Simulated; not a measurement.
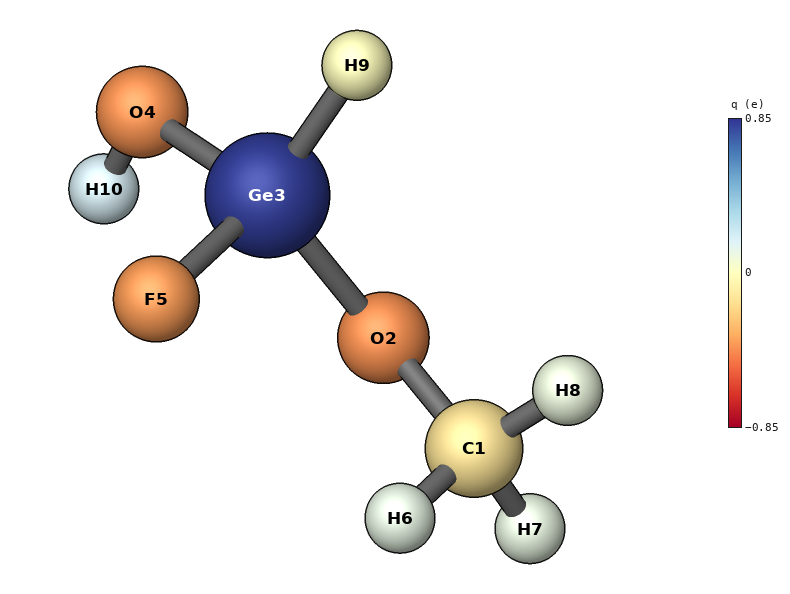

Atoms are coloured by their Mulliken charges. The geometry was computed by an optimisation with PBE0-D4/def2-TZVP. No frequency run is at hand to confirm it as a minimum. Properties computed with RKS B3LYP-D4/def2-TZVPP.

### Which atom carries the highest charge (most positive or least negative)?

Ge3 (0.82 e).

### And the lowest?

O2 (−0.41 e).

List the Mulliken charges.

```csv
atom,value (e)
C1,−0.13
O2,−0.41
Ge3,0.82
O4,−0.40
F5,−0.38
H6,0.12
H7,0.11
H8,0.09
H9,0.00
H10,0.19
```

Mulliken values depend strongly on the basis set and can even reverse the polarity of a bond.

The B3LYP-D4/def2-TZVPP single point behind this (10 atoms in its input) took 6.5 s of wall time on 2 threads of AMD EPYC 7R13. The host was shared, so the time is rough. The program was a development build.
